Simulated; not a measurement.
## Electronic structure of CClF$_{2}$Sn (SMILES F[C](F)=[Sn-][Cl]) (charge −1) in real space

```xyz
5

C     0.1683   -0.1307    0.5399
Cl   -2.5820    1.2839   -0.9557
F     0.3500   -0.7234   -0.6555
F     1.1945   -0.5692    1.3296
Sn   -1.2858    1.1888    1.2337
```

Geometry: PBE0-D3(BJ)/def2-SVPD; core potentials replace the inner electrons of Sn.

These are results of isolated molecule in a Gaussian basis; Kohn-Sham density functional theory, functional PBE0, not measurements.

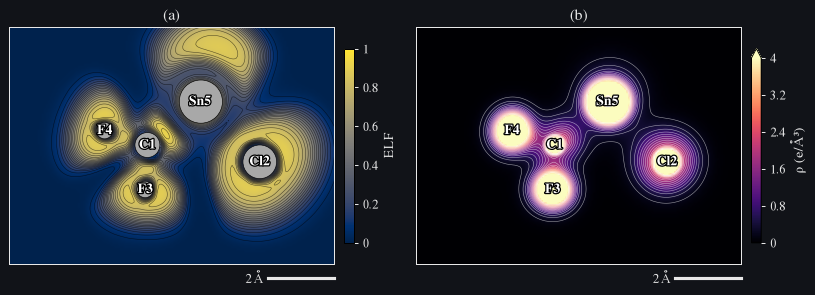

Figure 1. (a) electron localisation function; (b) electron density on the molecular plane. Grey discs cover the atomic cores in the ELF map.

### What does the map show?

- The plane passes through C, Cl, F and Sn nuclei.
- C–F (1.35 Å): the density is about 2.3 e/Å³ at the midpoint, with its minimum of 1.7 e/Å³ about 0.5 Å from C; the ELF peaks at about 0.85 between the atoms: a polar covalent bond.
- C–Sn (2.08 Å): ρ at the midpoint is about 0.72 e/Å³; the ELF peaks at about 0.90 in the valence shell of C, 0.7 Å from its nucleus, and drops to about 0.15 between the two atoms.
- Sn–Cl (2.55 Å): the density is about 0.39 e/Å³ at the midpoint; the ELF peaks at about 0.85 in the valence shell of Cl, 0.8 Å from its nucleus, and drops to about 0.15 between the two atoms.
- The ELF also peaks beside F3, Cl2 and F4, away from the bonds: lone-pair regions.

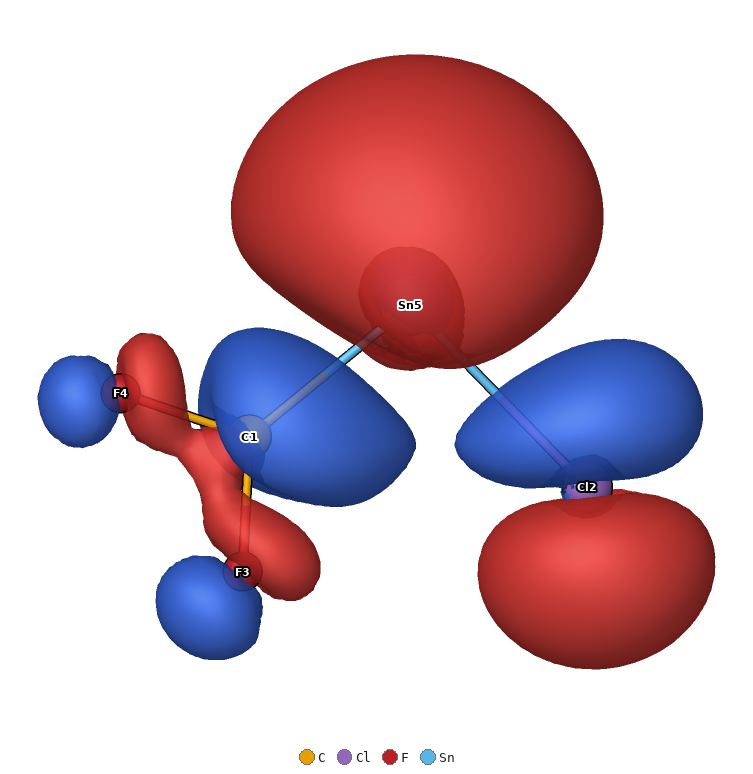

Figure 2. The HOMO−1 at ±0.06 Å⁻³ᐟ² (blue and red are the two phases), seen across its widest extent.

### Describe this orbital and give its energy.

It lies mainly on Sn5 (about 60 %), Cl2 (about 25 %) and C1 (about 10 %); it is symmetric in the molecular plane (an in-plane orbital: σ, lone-pair or in-plane π type). Its energy is −2.63 eV.

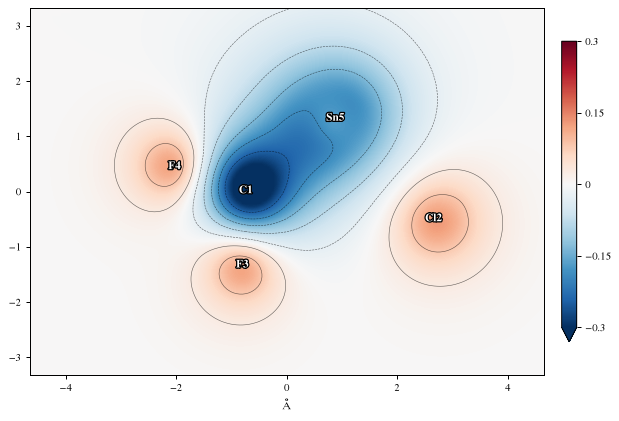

Figure 3. The HOMO on a plane 0.8 Å above the molecular plane (values in Å⁻³ᐟ²; the overall sign is arbitrary).

### Where does this orbital lie, and at what energy?

Its weight (Hirshfeld) is mainly on Sn5 (about 45 %), C1 (about 35 %), F3 (about 5 %) and F4 (about 5 %); it changes sign across the molecular plane (π type); π-bonding across C1–Sn5. Its energy is −0.47 eV.

Timing: the run behind this (5 atoms in its input) took 8.4 s of wall time on 2 threads of Arm Neoverse V1. Command: `dft run input.yaml --threads 2 --pin off --max-ram 4350MiB --events-out events.jsonl --progress --plain --runs-dir runs`. The host was shared, and the program was a development build.
